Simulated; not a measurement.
# CH8AlN: the cost of one run

All numbers below are computed with an electronic-structure code (RKS B3LYP/6-31G*).

## (1) The system as given

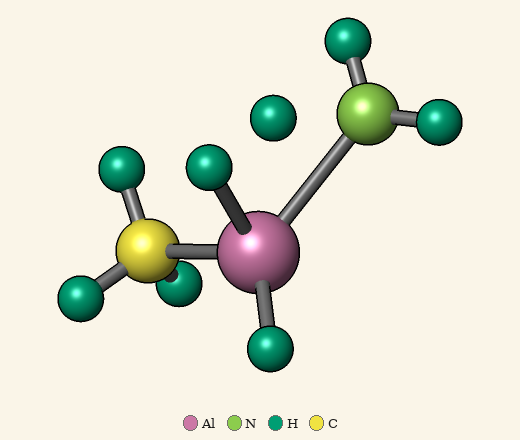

Start, viewed from a free direction; aluminium pink, nitrogen green, hydrogen teal, carbon yellow.

Structure file:

```xyz
11

Al    0.0000    0.0000    0.0000
N     0.0000    0.0000    2.2700
H    -0.8770   -0.2713    2.8000
H     0.8770    0.2713    2.8000
C     1.7060    0.0000   -0.9850
H     2.0356   -1.0462   -1.1552
H     1.5695    0.5080   -1.9624
H     2.4756    0.5381   -0.3932
H    -1.3510    0.0000   -0.7800
H    -0.2326    1.7497    0.5865
H    -0.1826    1.3735    1.5699
```

## (2) A restrained relaxation towards end A

Springs on the bonds that form and break draw the guess towards this end; the thresholds are loose.

input.yaml reads:

```yaml
crystal:
  periodic: [false, false, false]
  atoms:
    - { symbol: Al, position_ang: [0.0, 0.0, 0.0] }
    - { symbol: "N", position_ang: [0.0, 0.0, 2.27] }
    - { symbol: H, position_ang: [-0.877, -0.2713, 2.8] }
    - { symbol: H, position_ang: [0.877, 0.2713, 2.8] }
    - { symbol: C, position_ang: [1.706, 0.0, -0.985] }
    - { symbol: H, position_ang: [2.0356, -1.0462, -1.1552] }
    - { symbol: H, position_ang: [1.5695, 0.508, -1.9624] }
    - { symbol: H, position_ang: [2.4756, 0.5381, -0.3932] }
    - { symbol: H, position_ang: [-1.351, 0.0, -0.78] }
    - { symbol: H, position_ang: [-0.2326, 1.7497, 0.5865] }
    - { symbol: H, position_ang: [-0.1826, 1.3735, 1.5699] }
basis:
  gaussian: { orbitals: "6-31G*" }
hamiltonian:
  xc: b3lyp
relax:
  f_tol: 0.15
  max_steps: 25
  restrain:
    - { distance: [0, 9], at: 2.76, k: 30.0 }
    - { distance: [10, 1], at: 2.26, k: 30.0 }
    - { distance: [0, 1], at: 1.92, k: 30.0 }
    - { distance: [10, 9], at: 0.66, k: 30.0 }
```

Started as:

```console
$ dft run input.yaml --threads 1 --pin off --max-ram 2048MiB --backend cpu --events-out ev --progress --plain --runs-dir out
```

Q: Estimate wall time and peak memory on 1 thread of Arm Neoverse V1, shared host.

About 32 s, with a peak of 0.14 GiB.
